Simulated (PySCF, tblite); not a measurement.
**C₂H₁₁B₂N₂P: geometry, infrared bands and NMR shifts**

Aim: predict the infrared bands and NMR shifts of C₂H₁₁B₂N₂P (`CNBPBNC`).

Computed with tblite 0.8.0 and PySCF 2.14.0, with density-fitted response routines of our own, on a single molecule in the gas phase. Atoms are numbered from 0 throughout.

**1. Starting geometry**

18 atoms, charge 0, multiplicity 1; geometry from: force field or distance geometry start.

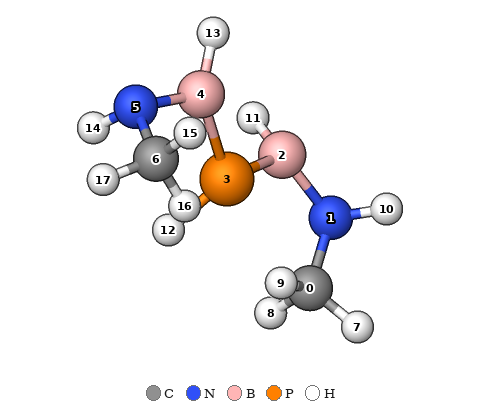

The starting geometry (carbon grey, nitrogen blue, boron pink, phosphorus orange, hydrogen white), atoms numbered.

**2. Relaxing the molecule with GFN2-xTB**

Job settings and geometry (Å):

```
{"job": {"kind": "relax", "xc": "GFN2-xTB", "basis": "xTB"}, "charge": 0, "multiplicity": 1}
C     -2.711200     1.123900    -0.341100
N     -2.980500    -0.203700     0.182600
B     -1.753700    -1.123900    -0.015100
P     -0.123200    -0.228900    -0.456200
B      1.450400    -1.228600     0.012400
N      2.717700    -0.810200    -0.741900
C      3.131000     0.528200    -0.342300
H     -3.249000     1.922000     0.217100
H     -3.127900     1.111700    -1.372200
H     -1.655300     1.356300    -0.418700
H     -3.232000    -0.108000     1.187000
H     -2.000400    -2.153200    -0.567900
H     -0.096100     0.345800    -1.753600
H      1.442500    -2.311700     0.451500
H      2.470400    -0.828900    -1.746800
H      3.663100     0.544400     0.639400
H      2.234400     1.174800    -0.335400
H      3.811100     0.896400    -1.139800
```

Started as:

```console
OMP_NUM_THREADS=1 python probes_run.py task.json out
```

The driver reads the jobs from task.json and runs them one after another.

What it wrote:

```text
step      E/eV     max force
  0    -561.67578    3.028
  1    -562.12988    2.113
  2    -562.50899    1.887
  3    -562.66844    1.090
  4    -562.84874    0.831
  5    -562.90762    0.705
  6    -563.02035    1.152
  7    -563.12286    1.196
  8    -563.24250    0.934
  9    -563.33885    0.834
 10    -563.43417    0.830
 11    -563.50444    0.912
 12    -563.56051    1.454
 13    -563.64157    0.630
 14    -563.72402    0.682
 15    -563.77909    0.754
 16    -563.82736    0.695
 17    -563.86724    0.481
 18    -563.89801    0.384
 19    -563.91336    0.604
 20    -563.92982    0.341
 21    -563.94521    0.258
 22    -563.95818    0.228
 23    -563.96681    0.253
 24    -563.97745    0.221
 25    -563.98928    0.255
 26    -564.00440    0.262
 27    -564.02099    0.293
 28    -564.04275    0.335
 29    -564.07255    0.442
 30    -564.11555    0.684
 31    -564.15837    1.038
 32    -564.22095    1.031
 33    -564.28854    0.711
 34    -564.34963    0.423
 35    -564.38034    0.376
 36    -564.43452    0.431
 37    -564.46430    0.467
 38    -564.51291    0.541
 39    -564.54507    0.723
 40    -564.59461    0.611
 41    -564.66320    0.665
 42    -564.70043    0.698
 43    -564.73477    0.644
 44    -564.77210    0.399
 45    -564.80706    0.515
 46    -564.83857    0.555
 47    -564.87000    0.529
 48    -564.90096    0.447
 49    -564.92967    0.376
 50    -564.95001    0.388
 51    -564.97333    0.346
 52    -564.98639    0.244
 53    -564.99244    0.227
 54    -564.99526    0.168
 55    -564.99766    0.130
 56    -565.00173    0.101
 57    -565.00277    0.088
 58    -565.00374    0.074
 59    -565.00440    0.068
 60    -565.00522    0.061
 61    -565.00571    0.056
 62    -565.00601    0.039
 63    -565.00632    0.045
 64    -565.00692    0.060
 65    -565.00799    0.097
 66    -565.00945    0.112
 67    -565.01090    0.092
 68    -565.01198    0.085
 69    -565.01285    0.071
 70    -565.01389    0.077
 71    -565.01498    0.071
 72    -565.01586    0.066
 73    -565.01667    0.071
 74    -565.01768    0.074
 75    -565.01892    0.090
 76    -565.02022    0.090
 77    -565.02129    0.080
 78    -565.02221    0.066
 79    -565.02316    0.069
 80    -565.02424    0.101
 81    -565.02531    0.122
 82    -565.02649    0.131
 83    -565.02784    0.104
 84    -565.02989    0.090
 85    -565.03162    0.103
 86    -565.03370    0.119
 87    -565.03557    0.110
 88    -565.03734    0.074
 89    -565.03795    0.120
 90    -565.03913    0.073
 91    -565.03963    0.063
 92    -565.04099    0.097
 93    -565.04186    0.081
 94    -565.04344    0.077
 95    -565.04460    0.074
 96    -565.04541    0.069
 97    -565.04591    0.093
 98    -565.04645    0.070
 99    -565.04713    0.053
100    -565.04793    0.041
101    -565.04845    0.046
102    -565.04934    0.063
103    -565.05032    0.080
104    -565.05167    0.095
105    -565.05317    0.101
106    -565.05511    0.116
107    -565.05691    0.160
108    -565.05755    0.209
109    -565.06061    0.095
110    -565.06205    0.084
111    -565.06315    0.058
112    -565.06426    0.081
113    -565.06497    0.085
114    -565.06582    0.055
115    -565.06651    0.047
116    -565.06694    0.039
117    -565.06701    0.073
118    -565.06717    0.035
119    -565.06722    0.021
120    -565.06731    0.018
121    -565.06738    0.022
122    -565.06745    0.022
123    -565.06751    0.024
124    -565.06757    0.022
125    -565.06766    0.029
126    -565.06777    0.030
127    -565.06789    0.024
128    -565.06801    0.025
129    -565.06814    0.024
130    -565.06828    0.027
131    -565.06846    0.029
132    -565.06864    0.025
133    -565.06871    0.024
134    -565.06879    0.024
135    -565.06882    0.017
136    -565.06886    0.009
```

Along the way: (not every step is listed)

| step | energy from step 0 (eV) | largest force (eV/Å) |
| --- | --- | --- |
| 0 | 0.0000 | 3.0285 |
| 1 | -0.4541 | 2.1127 |
| 2 | -0.8332 | 1.8866 |
| 3 | -0.9927 | 1.0900 |
| 4 | -1.1730 | 0.8314 |
| 5 | -1.2318 | 0.7053 |
| 6 | -1.3446 | 1.1518 |
| 7 | -1.4471 | 1.1964 |
| 8 | -1.5667 | 0.9341 |
| 20 | -2.2540 | 0.3406 |
| 32 | -2.5452 | 1.0306 |
| 44 | -3.0963 | 0.3995 |
| 56 | -3.3259 | 0.1014 |
| 68 | -3.3362 | 0.0849 |
| 80 | -3.3485 | 0.1014 |
| 92 | -3.3652 | 0.0973 |
| 104 | -3.3759 | 0.0950 |
| 116 | -3.3912 | 0.0394 |
| 128 | -3.3922 | 0.0250 |
| 131 | -3.3927 | 0.0286 |
| 132 | -3.3929 | 0.0252 |
| 133 | -3.3929 | 0.0245 |
| 134 | -3.3930 | 0.0236 |
| 135 | -3.3930 | 0.0167 |
| 136 | -3.3931 | 0.0094 |

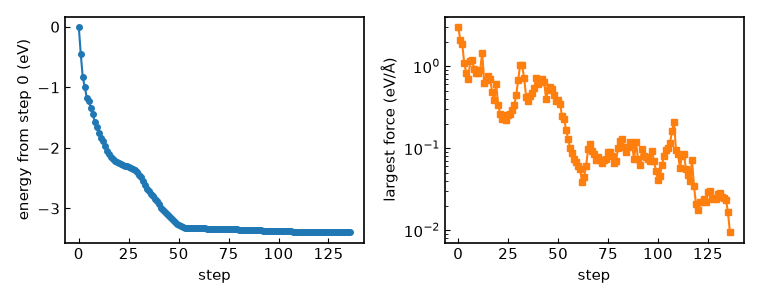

Energy and largest force along the relaxation.

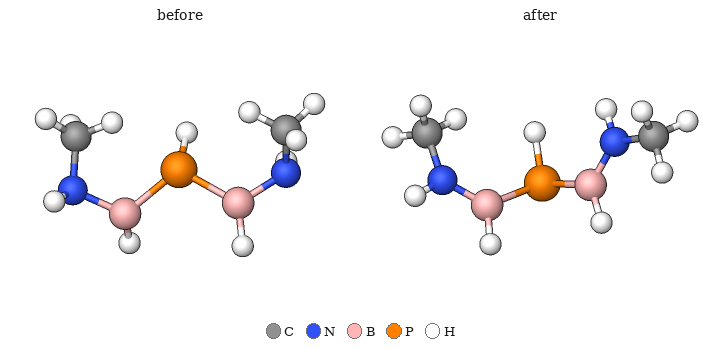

The geometry before (left) and after (right).

Close pairs (by a distance rule), those that changed most:

| bond | before (Å) | after (Å) | change (Å) |
| --- | --- | --- | --- |
| N1–B2 | 1.546 | 1.385 | -0.162 |
| B4–N5 | 1.533 | 1.382 | -0.151 |
| P3–B4 | 1.922 | 1.885 | -0.038 |
| P3–H12 | 1.419 | 1.389 | -0.031 |
| N1–H10 | 1.040 | 1.010 | -0.030 |
| C6–H15 | 1.117 | 1.088 | -0.029 |
| B2–P3 | 1.912 | 1.885 | -0.026 |
| N5–H14 | 1.035 | 1.011 | -0.024 |

The end geometry stands in the next job.

**3. Vibrational analysis with GFN2-xTB**

Job settings and geometry (Å):

```
{"job": {"kind": "ir", "xc": "GFN2-xTB", "basis": "xTB"}, "charge": 0, "multiplicity": 1}
C     -2.967354     1.004272    -0.632938
N     -2.567960    -0.091341     0.219527
B     -1.549301    -1.014836     0.056952
P     -0.363755    -1.096465    -1.406456
B      1.268742    -1.003813    -0.469540
N      2.138070     0.046662    -0.694935
C      3.441406     0.255887    -0.108948
H     -2.803000     1.966700    -0.136951
H     -4.027368     0.926441    -0.888144
H     -2.387423     0.976922    -1.552758
H     -3.152817    -0.153303     1.040710
H     -1.440661    -1.851115     0.875916
H     -0.410261     0.197228    -1.909223
H      1.569231    -1.855134     0.278497
H      1.895168     0.774070    -1.354438
H      3.665852    -0.567556     0.565056
H      3.467874     1.191712     0.457637
H      4.214797     0.299986    -0.881140
```

What it wrote:

```text
mode    cm-1     km/mol
  1      28.9      1.74
  2      65.5      1.67
  3     106.9      0.09
  4     110.7      0.53
  5     156.4      0.08
  6     191.0      0.54
  7     214.4      1.07
  8     226.9      1.68
  9     300.3      2.55
 10     366.1      5.41
 11     454.6      0.39
 12     566.7     16.78
 13     596.9     23.97
 14     631.1    117.28
 15     687.9     26.67
 16     763.6     97.23
 17     780.1      6.25
 18     797.9     19.21
 19     866.6    104.34
 20     950.5      0.23
 21     976.7     15.10
 22    1056.5     49.08
 23    1061.1     44.21
 24    1109.0      1.68
 25    1113.6      0.59
 26    1114.7     85.28
 27    1142.1     70.73
 28    1285.2     32.67
 29    1308.4    127.23
 30    1406.6      7.08
 31    1409.6     36.88
 32    1449.6    177.81
 33    1456.6    119.41
 34    1475.8      6.05
 35    1481.1      5.34
 36    1497.2     31.26
 37    1499.0     41.62
 38    2248.4    280.43
 39    2586.3    113.50
 40    2615.2    174.17
 41    2930.1     45.72
 42    2935.4     48.59
 43    2958.8     82.62
 44    2964.6     60.31
 45    3033.8     15.37
 46    3040.1     20.93
 47    3409.0     10.18
 48    3424.3      2.42
```

Which atoms move in the most intense modes:

| cm⁻¹ | km/mol | atoms |
| --- | --- | --- |
| 631 | 117.3 | H14 42 %, B4 19 %, N5 15 %, H13 12 % |
| 867 | 104.3 | H12 76 % |
| 1308 | 127.2 | H10 58 %, B2 23 % |
| 1450 | 177.8 | N1 30 %, B2 15 %, H7 12 % |
| 1457 | 119.4 | N5 29 %, B4 16 %, H17 11 %, H16 11 % |
| 2248 | 280.4 | H12 97 % |
| 2586 | 113.5 | H11 90 % |
| 2615 | 174.2 | H13 90 % |

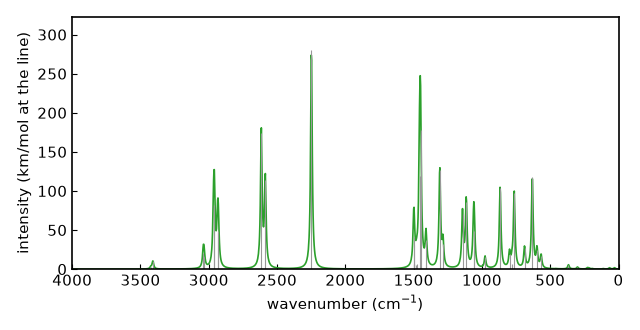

The infrared spectrum from these modes, unscaled. Lines are broadened to a width of 14 cm⁻¹ (Lorentzian).

**4. NMR shieldings: PBE0/pcSseg-1**

Settings changed since step 3:

```diff
@@ -1,2 +1,2 @@
-{"job": {"kind": "ir", "xc": "GFN2-xTB", "basis": "xTB"}, "charge": 0, "multiplicity": 1}
+{"job": {"kind": "nmr", "xc": "PBE0", "basis": "pcSseg-1"}, "charge": 0, "multiplicity": 1}
 C     -2.967354     1.004272    -0.632938
```

Method: GIAO PBE0/pcSseg-1 NMR shielding, non-relativistic, gas phase.

What it wrote:

```text
coarse grid: 14912 points
cycle   1  E = -582.9121723556  dE =  6.344e-01  |g| = 4.033e-01  |ddm| = 3.563e+00
cycle   2  E = -582.9171826304  dE = -5.010e-03  |g| = 4.067e-01  |ddm| = 8.391e-01
cycle   3  E = -582.9577199344  dE = -4.054e-02  |g| = 7.672e-02  |ddm| = 4.110e-01
cycle   4  E = -582.9589118937  dE = -1.192e-03  |g| = 3.064e-02  |ddm| = 8.898e-02
cycle   5  E = -582.9591347163  dE = -2.228e-04  |g| = 5.674e-03  |ddm| = 3.224e-02
cycle   6  E = -582.9591440271  dE = -9.311e-06  |g| = 2.055e-03  |ddm| = 1.001e-02
final grid: 137840 points
cycle   7  E = -582.9942861902  dE = -3.942e-05  |g| = 9.294e-03  |ddm| = 3.093e-02
cycle   8  E = -582.9942741579  dE =  1.203e-05  |g| = 1.161e-02  |ddm| = 1.907e-02
cycle   9  E = -582.9943088838  dE = -3.473e-05  |g| = 1.574e-03  |ddm| = 1.108e-02
cycle  10  E = -582.9943094373  dE = -5.534e-07  |g| = 2.483e-04  |ddm| = 1.226e-03
cycle  11  E = -582.9943094526  dE = -1.529e-08  |g| = 5.018e-05  |ddm| = 3.424e-04
cycle  12  E = -582.9943094533  dE = -7.608e-10  |g| = 1.859e-05  |ddm| = 9.324e-05
converged SCF energy = -582.9943094533

GIAO shielding tensors (ppm)
atom      isotropic    diamagn.    paramagn.     s11        s22        s33       span
  0 C      151.667     245.209     -93.542    129.770    142.653    182.579     52.809
  1 N      144.433     320.648    -176.214     41.198    172.463    219.639    178.441
  2 B       60.350     200.920    -140.570     10.827     52.350    117.872    107.045
  3 P      503.856     972.556    -468.700    446.885    498.169    566.514    119.630
  4 B       58.880     201.205    -142.325     14.055     48.686    113.898     99.843
  5 N      138.167     324.916    -186.748     40.097    173.411    200.995    160.898
  6 C      146.862     240.863     -94.001    126.820    127.300    186.466     59.646
  7 H       28.814      30.202      -1.388     24.722     26.507     35.213     10.491
  8 H       28.822      26.339       2.483     24.286     26.809     35.371     11.085
  9 H       28.459      31.349      -2.890     23.475     30.904     30.998      7.523
 10 H       27.341      31.561      -4.221     20.125     27.173     34.724     14.599
 11 H       26.366      32.698      -6.332     24.838     25.453     28.808      3.970
 12 H       29.639      36.383      -6.744     24.937     30.073     33.907      8.970
 13 H       26.224      33.086      -6.862     23.639     26.153     28.879      5.240
 14 H       27.622      36.368      -8.746     20.423     30.638     31.805     11.382
 15 H       28.556      27.787       0.769     25.252     27.477     32.940      7.687
 16 H       28.567      28.421       0.146     23.918     26.859     34.926     11.008
 17 H       28.591      25.247       3.344     23.970     26.606     35.197     11.228
```

Run time: 74 s. Hardware: 1 thread of Intel Xeon at 2.50GHz, shared host; peak memory 0.81 GiB.

The references, computed at this level on geometries of the same kind, shield at (ppm): 1H TMS 31.72, 13C TMS 186.9, 15N NH3 267.7, 31P H3PO4 318.4, 11B BF3·OEt2 100.1. Their shielding less the atom's gives the shift. The references are single molecules in the gas phase, so shifts against H2O, NH3, PH3, H3PO4 or CFCl3 are not on the usual liquid scales and can be off by tens of ppm. Atoms listed in one row are averaged.

| atoms | environment | σ (ppm) | δ (ppm) | δ scaled to CDCl3 |
| --- | --- | --- | --- | --- |
| C0, C6 | methyl carbon bonded to N | 149.3 | 37.7 | 34.8 |
| H11, H13 | hydrogen on a boron bonded to N, P | 26.29 | 5.42 | – |
| H10, H14 | hydrogen on a nitrogen bonded to C, B | 27.48 | 4.24 | – |
| H7, H8, H9, H15, H16, H17 | hydrogen on a methyl carbon bonded to N | 28.63 | 3.08 | 3.01 |
| H12 | hydrogen on a phosphorus bonded to 2 B | 29.64 | 2.08 | – |
| N1, N5 | nitrogen bonded to C, B, H | 141.3 | 126.4 | – |
| B2, B4 | boron bonded to N, P, H | 59.6 | 40.5 | – |
| P3 | phosphorus bonded to 2 B, H | 503.9 | -185.5 | – |

The scaled column applies a straight-line fit of computed shieldings to shifts measured in CDCl3 (root-mean-square error 0.16 ppm for H, 1.9 ppm for C).

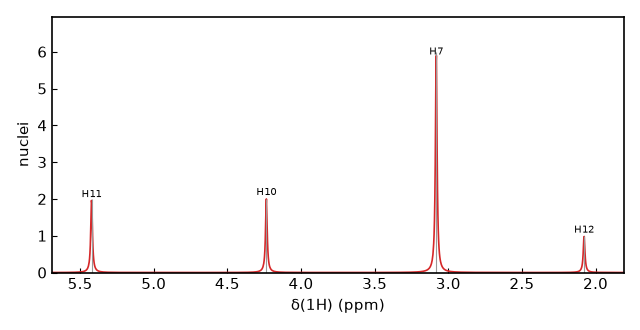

1H lines at the computed shifts, without couplings. Lines are broadened to a width of 0.01 ppm (Lorentzian).

The run also stored atomic charges by several schemes (e):

| atoms | Mulliken | IAO | Hirshfeld | ESP fit |
| --- | --- | --- | --- | --- |
| C0, C6 | -0.09 | -0.30 | -0.06 | -0.16 |
| N1, N5 | -0.51 | -0.35 | -0.16 | -0.36 |
| B2, B4 | 0.13 | -0.09 | 0.06 | 0.17 |
| P3 | -0.23 | 0.12 | -0.05 | -0.38 |

IAO charges:

C0 -0.30; N1 -0.35; B2 -0.10; P3 0.12; B4 -0.09; N5 -0.35; C6 -0.30; H7 0.14; H8 0.14; H9 0.15; H10 0.27; H11 0.01; H12 -0.04; H13 0.01; H14 0.26; H15 0.16; H16 0.14; H17 0.14

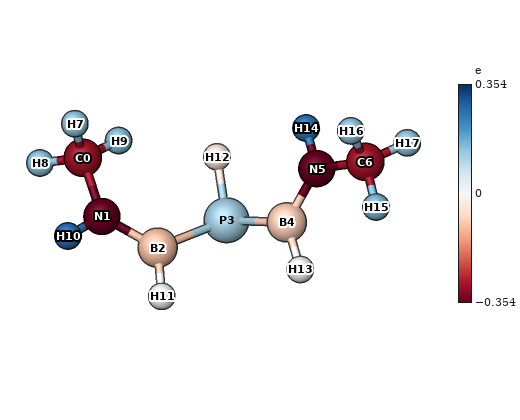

IAO charges, as colours on the atoms.

Mayer bond orders: C0–N1 0.96, N1–B2 1.35, B2–P3 1.05, P3–B4 1.03, B4–N5 1.36, N5–C6 0.96.

**5. Outcome**

| quantity | value |
| --- | --- |
| strongest single infrared mode (GFN2-xTB) | 2248 cm⁻¹, 280 km/mol |
| zero-point energy (GFN2-xTB) | 89.9 kcal/mol |
| 13C shifts against TMS (PBE0/pcSseg-1, means over atoms taken as alike) | 37.7 ppm |
| 1H shifts against TMS (PBE0/pcSseg-1, means over atoms taken as alike) | 5.42, 4.24, 3.08, 2.08 ppm |
| 15N shifts against NH3 (PBE0/pcSseg-1, means over atoms taken as alike) | 126.4 ppm |
| 11B shifts against BF3·OEt2 (PBE0/pcSseg-1, means over atoms taken as alike) | 40.5 ppm |
| 31P shifts against H3PO4 (PBE0/pcSseg-1) | -185.5 ppm |

What this shows: Relaxing lowered the energy by 3.393 eV in 136 steps; the close pair that moved most is N1–B2, from 1.546 to 1.385 Å. No mode is imaginary among the 48: a minimum at this level. The strongest single mode, at 2248 cm⁻¹, moves mainly H12. Unscaled tight-binding wavenumbers are off by several per cent, some by more. Its intensities can rank the bands wrongly. At PBE0/pcSseg-1: The largest span, 170 ppm, is at N1, N5, where the paramagnetic term is -181 ppm.
